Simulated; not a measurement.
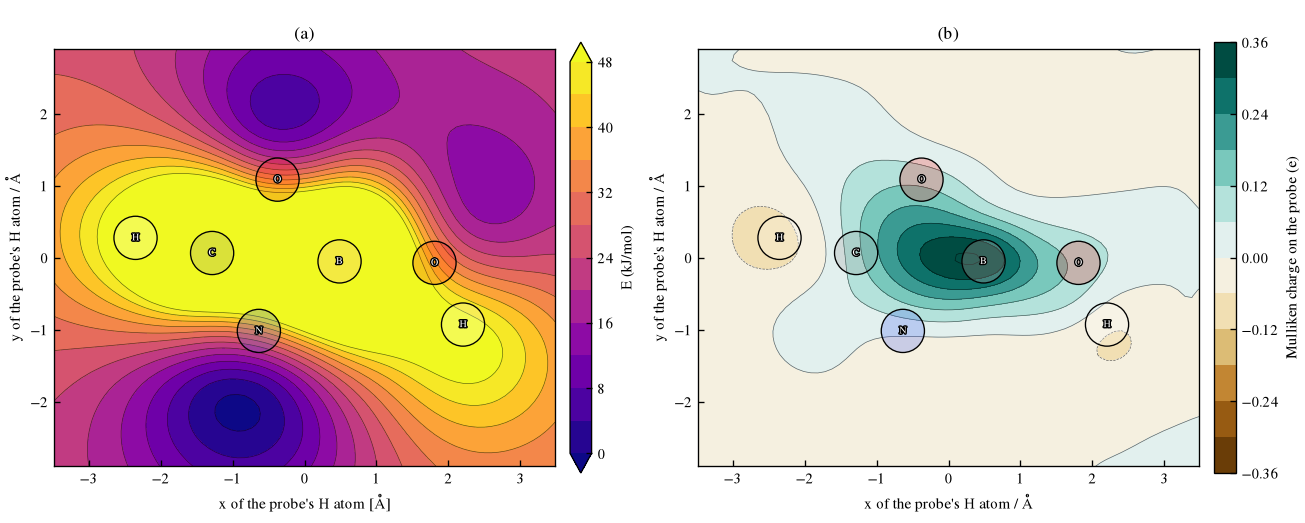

CH₂BNO₂ (SMILES OB1N=CO1) with the probe HF. 
- The probe is moved over a plane parallel to the molecule's main plane, 1.70 Å above it.
- First axis: x of the probe's H atom. Second axis: y of the probe's H atom.
- Nothing is relaxed (molecule and probe rigid, the probe upright with H nearest the plane).
- The grid has 13 × 11 points.
- Points are written as (first, second).
- All energies are given in kJ/mol relative to the lowest grid point.
- The calculation used RHF/def2-SVPD.

Panel (a) is the energy; panel (b) is the computed Mulliken charge on the probe, in e.

In the figure: filled contours, labelled circles for the molecule's atoms, projected on the plane, one colour for all values above the top of the scale. Between grid points the surface is interpolated.

Question: How does the Mulliken charge on the probe vary over the map, and what is it at the lowest grid point?

Answer: Leaving out the highest fifth of the energies, it runs from −0.06 e at (0.00 Å, −1.74 Å) to 0.11 e at (1.74 Å, 0.00 Å). At the lowest grid point, (−1.16 Å, −2.32 Å), it is −0.04 e.

| y of the probe's H atom ↓, x of the probe's H atom → | −3.48 | −2.90 | −2.32 | −1.74 | −1.16 | −0.58 | 0.00 | 0.58 | 1.16 | 1.74 | 2.32 | 2.90 | 3.48 |
| --- | --- | --- | --- | --- | --- | --- | --- | --- | --- | --- | --- | --- | --- |
| 2.90 | 0.00 | 0.00 | 0.00 | 0.00 | −0.01 | −0.01 | −0.02 | −0.01 | −0.01 | 0.00 | 0.00 | 0.00 | 0.00 |
| 2.32 | 0.00 | 0.00 | 0.00 | 0.00 | 0.00 | −0.02 | −0.04 | −0.03 | −0.02 | −0.01 | −0.01 | 0.00 | 0.00 |
| 1.74 | 0.00 | 0.00 | 0.00 | 0.02 | 0.03 | 0.00 | −0.02 | −0.03 | −0.02 | −0.02 | −0.01 | −0.01 | 0.00 |
| 1.16 | −0.01 | −0.02 | −0.01 | 0.03 | 0.07 | 0.09 | 0.06 | 0.00 | −0.02 | −0.02 | −0.01 | 0.00 | 0.00 |
| 0.58 | −0.03 | −0.06 | −0.06 | 0.01 | 0.13 | 0.21 | 0.20 | 0.12 | 0.05 | 0.03 | 0.02 | 0.01 | 0.00 |
| 0.00 | −0.03 | −0.06 | −0.07 | −0.01 | 0.13 | 0.27 | 0.35 | 0.34 | 0.19 | 0.11 | 0.05 | 0.01 | 0.00 |
| −0.58 | −0.01 | −0.02 | −0.01 | 0.03 | 0.07 | 0.14 | 0.18 | 0.16 | 0.11 | 0.07 | −0.01 | −0.01 | 0.00 |
| −1.16 | −0.01 | −0.01 | 0.00 | 0.02 | 0.00 | −0.01 | −0.01 | −0.02 | −0.01 | −0.03 | −0.07 | −0.03 | −0.01 |
| −1.74 | −0.01 | −0.01 | −0.01 | −0.01 | −0.03 | −0.05 | −0.06 | −0.05 | −0.04 | −0.04 | −0.04 | −0.02 | −0.01 |
| −2.32 | −0.01 | −0.01 | −0.02 | −0.03 | −0.04 | −0.05 | −0.05 | −0.04 | −0.03 | −0.02 | −0.01 | 0.00 | 0.00 |
| −2.90 | 0.00 | −0.01 | −0.01 | −0.02 | −0.03 | −0.03 | −0.03 | −0.02 | −0.01 | 0.00 | 0.00 | 0.00 | 0.00 |

The run behind this (9 atoms in its input) needed 13 min of wall time on one thread of Arm Neoverse V1. Command: `dft run input.yaml --threads 1 --pin off --max-ram 2560MiB --backend cpu --events-out ev --progress --plain --runs-dir out`. The host was shared, so the time is rough. The program was a development build.
